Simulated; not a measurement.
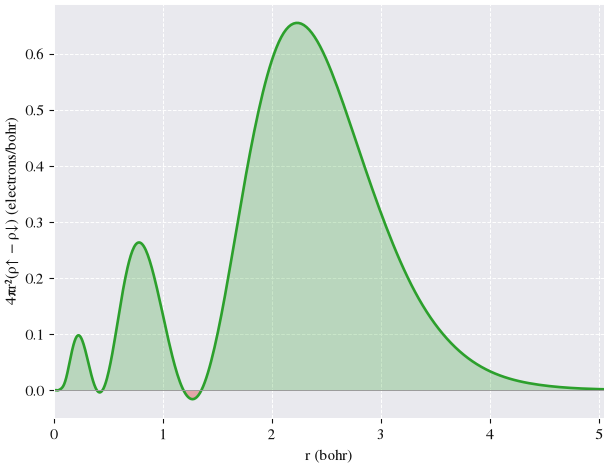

U¹¹⁺ (Z = 92, 81 electrons); electrons: [Xe] 4f14 5d10 6s2 6f1 (high spin). Method: scalar-relativistic Kohn-Sham, r2SCAN, spin-polarised, spherical densities, finite nucleus; computed with the in-house radial solver.

```
Z 92
configuration [Hg] 6f1
relativity scalar-relativistic
functional r2scan,r2scan
spin polarised
nucleus finite rms 5.8571 fm
c 137.035999084
```

The plot shows the radial spin density.

Q: Describe it and give its main numbers.

Answer: The curve integrates to 1 unpaired electron, held by 6f (+1). Its largest value, 0.655 electrons/bohr, lies near r = 2.2 bohr. Regions of the opposite sign are negligible.

Run time: the run behind this needed 0.33 s of wall time on one thread (processor not recorded).
